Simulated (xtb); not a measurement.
# GFN1-xTB run of C2H8N2Si2 (SMILES C#C[SiH](N)N[SiH3])

Aim: the energy change on altering one bond length of C2H8N2Si2 at GFN1-xTB, from 2 runs. 

The calculation is run with xtb 6.7.1.

10 further runs of the same task are left out: 10 set aside as unsound or not needed.

### Step 1. Starting point

The species is C2H8N2Si2 (14 atoms), meant as a singlet with charge 0. As SMILES, `C#C[SiH](N)N[SiH3]`. Geometry: relaxed at GFN2-xTB. This is one conformer, not always the lowest.

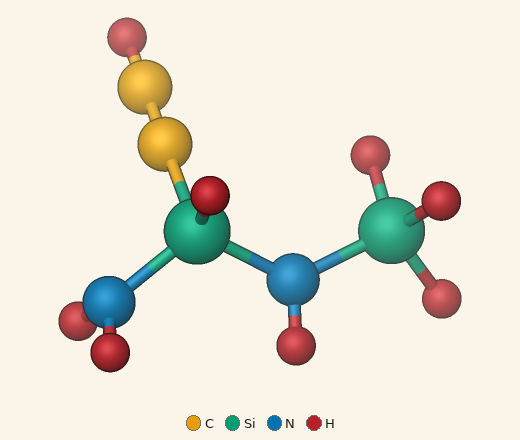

The structure, seen from a chosen angle (carbon amber, silicon teal, nitrogen blue, hydrogen red).

### Step 2. Energy and forces at GFN1-xTB

.CHRG reads:

```
0
```

.UHF reads:

```
0
```

start.xyz reads:

```xyz
14

C     -1.80694     1.89768     1.16565
C     -1.39438     0.92565     0.59314
Si    -0.74980    -0.58182    -0.26503
N     -1.53133    -0.63062    -1.79962
N      0.98095    -0.41052    -0.36815
Si     2.12253    -0.11371     0.89636
H     -2.16998     2.75185     1.66226
H     -1.12940    -1.81420     0.43185
H     -1.61894     0.21641    -2.33524
H     -1.38366    -1.41593    -2.41034
H      1.38280    -0.73037    -1.23491
H      2.31433    -1.30472     1.73616
H      1.60417     0.98599     1.70509
H      3.37964     0.22430     0.22280
```

Run with:

```bash
$ xtb start.xyz --grad --gfn 1 > xtb.out
```

Standard output:

```text
* xtb version 6.7.1
[...]
          :  # basis functions                  52          :
[...]
          :  # electrons                        34          :
[...]
          :  Hamiltonian                  GFN1-xTB          :
[...]
          :  net charge                          0          :
          :  unpaired electrons                  0          :
[...]
   *** convergence criteria satisfied after 11 iterations ***
[...]
         ::                     SUMMARY                     ::
         :::::::::::::::::::::::::::::::::::::::::::::::::::::
         :: total energy             -18.700081934119 Eh    ::
         :: gradient norm              0.038180742325 Eh/a0 ::
         :: HOMO-LUMO gap              4.915936918147 eV    ::
         ::.................................................::
         :: SCC energy               -18.975935374523 Eh    ::
         :: -> electrostatic           0.038753414620 Eh    ::
         :: repulsion energy           0.281744169110 Eh    ::
         :: dispersion energy         -0.005890728706 Eh    ::
         :: halogen bond corr.         0.000000000000 Eh    ::
         :: add. restraining           0.000000000000 Eh    ::
         :: total charge              -0.000000000000 e     ::
         :::::::::::::::::::::::::::::::::::::::::::::::::::::
[...]
        17        2.0000           -0.4090294             -11.1303 (HOMO)
        18                         -0.2283721              -6.2143 (LUMO)
[...]
     #   Z sym  total        # sym  WBO       # sym  WBO       # sym  WBO
 ---------------------------------------------------------------------------
     1   6 C    3.986 --     2 C    2.844     7 H    0.980     3 Si   0.128
     2   6 C    3.937 --     1 C    2.844     3 Si   1.028
     3  14 Si   4.744 --     4 N    1.282     5 N    1.130     2 C    1.028
                             8 H    0.929     1 C    0.128     6 Si   0.121
     4   7 N    3.183 --     3 Si   1.282    10 H    0.915     9 H    0.912
     5   7 N    3.368 --     6 Si   1.267     3 Si   1.130    11 H    0.872
     6  14 Si   4.269 --     5 N    1.267    13 H    0.940    14 H    0.940
                            12 H    0.938     3 Si   0.121
     7   1 H    0.995 --     1 C    0.980
     8   1 H    0.991 --     3 Si   0.929
     9   1 H    0.959 --     4 N    0.912
    10   1 H    0.959 --     4 N    0.915
    11   1 H    0.959 --     5 N    0.872
[...]
          | TOTAL ENERGY              -18.700081934119 Eh   |
          | GRADIENT NORM               0.038180742325 Eh/α |
          | HOMO-LUMO GAP               4.915936918147 eV   |
           -------------------------------------------------
[...]
```

Standard error:

```text
normal termination of xtb
```

It took 0.033 s on 1 thread of Intel Xeon 6975P-C (Granite Rapids), shared host.

### Step 3. The distorted shape at the same level

.CHRG is that of step 2.

.UHF is that of step 2.

geom.xyz reads:

```xyz
14
C2H8N2Si2
C     -1.86721     1.94565     1.29564
C     -1.45465     0.97362     0.72313
Si    -0.81007    -0.53385    -0.13504
N     -1.59160    -0.58265    -1.66963
N      0.92068    -0.36255    -0.23816
Si     2.06226    -0.06574     1.02635
H     -2.23025     2.79982     1.79225
H     -1.18967    -1.76623     0.56184
H     -1.67921     0.26438    -2.20525
H     -1.44393    -1.36796    -2.28035
H      1.38280    -0.73037    -1.23491
H      2.25406    -1.25675     1.86615
H      1.54390     1.03396     1.83508
H      3.31937     0.27227     0.35279
```

Run with:

```bash
$ xtb --grad --gfn1 -- geom.xyz > run.log
```

Standard output:

```text
* xtb version 6.7.1
[...]
[WARNING] Please study the warnings concerning your input carefully
-1- prog_main_parseArguments: The use of '--gfn1' is discouraged, please use '--gfn 1' next time
########################################################################
[...]
          :  # basis functions                  52          :
[...]
          :  # electrons                        34          :
[...]
          :  Hamiltonian                  GFN1-xTB          :
[...]
          :  net charge                          0          :
          :  unpaired electrons                  0          :
[...]
   *** convergence criteria satisfied after 11 iterations ***
[...]
         ::                     SUMMARY                     ::
         :::::::::::::::::::::::::::::::::::::::::::::::::::::
         :: total energy             -18.689444994774 Eh    ::
         :: gradient norm              0.102513169733 Eh/a0 ::
         :: HOMO-LUMO gap              4.904280034694 eV    ::
         ::.................................................::
         :: SCC energy               -18.951280381037 Eh    ::
         :: -> electrostatic           0.038452373076 Eh    ::
         :: repulsion energy           0.267715967608 Eh    ::
         :: dispersion energy         -0.005880581346 Eh    ::
         :: halogen bond corr.         0.000000000000 Eh    ::
         :: add. restraining           0.000000000000 Eh    ::
         :: total charge              -0.000000000000 e     ::
         :::::::::::::::::::::::::::::::::::::::::::::::::::::
[...]
        17        2.0000           -0.4084397             -11.1142 (HOMO)
        18                         -0.2282107              -6.2099 (LUMO)
[...]
     #   Z sym  total        # sym  WBO       # sym  WBO       # sym  WBO
 ---------------------------------------------------------------------------
     1   6 C    3.986 --     2 C    2.845     7 H    0.980     3 Si   0.127
     2   6 C    3.937 --     1 C    2.845     3 Si   1.027
     3  14 Si   4.752 --     4 N    1.281     5 N    1.135     2 C    1.027
                             8 H    0.930     1 C    0.127     6 Si   0.117
     4   7 N    3.182 --     3 Si   1.281    10 H    0.915     9 H    0.912
     5   7 N    3.357 --     6 Si   1.270     3 Si   1.135    11 H    0.856
     6  14 Si   4.280 --     5 N    1.270    14 H    0.940    13 H    0.940
                            12 H    0.939     3 Si   0.117
     7   1 H    0.995 --     1 C    0.980
     8   1 H    0.991 --     3 Si   0.930
     9   1 H    0.959 --     4 N    0.912
    10   1 H    0.960 --     4 N    0.915
    11   1 H    0.967 --     5 N    0.856
[...]
          | TOTAL ENERGY              -18.689444994774 Eh   |
          | GRADIENT NORM               0.102513169733 Eh/α |
          | HOMO-LUMO GAP               4.904280034694 eV   |
           -------------------------------------------------
[...]
```

Standard error:

```text
normal termination of xtb
```

Run time: 0.03 s. Hardware: 1 thread of Intel Xeon 6975P-C (Granite Rapids), shared host.

### Step 4. What came out

Level: GFN1-xTB.

| quantity | value |
| --- | --- |
| first shape: total energy | -18.70008 Eh |
| first shape: dipole moment | 2.83 D |
| first shape: HOMO energy | -11.13 eV |
| first shape: LUMO energy | -6.21 eV |
| first shape: HOMO–LUMO gap | 4.92 eV |
| first shape: dispersion energy | -15.47 kJ/mol |
| first shape: largest force on an atom | 1.105 eV/Å |
| distorted shape: total energy | -18.68944 Eh |
| distorted shape: dipole moment | 2.77 D |
| distorted shape: HOMO energy | -11.11 eV |
| distorted shape: LUMO energy | -6.21 eV |
| distorted shape: HOMO–LUMO gap | 4.90 eV |
| distorted shape: dispersion energy | -15.44 kJ/mol |
| distorted shape: largest force on an atom | 3.493 eV/Å |
| energy change with the N5–H11 bond stretched from 1.008 to 1.159 Å | 0.289 eV |

**Reading.** With the N5–H11 bond stretched from 1.008 to 1.159 Å the energy rises by 0.29 eV (6.7 kcal/mol). The first shape isn't relaxed at this level, so the change isn't measured from a minimum. The largest force (first shape) is 1.10 eV/Å: the shape isn't a stationary point for this species at this level.
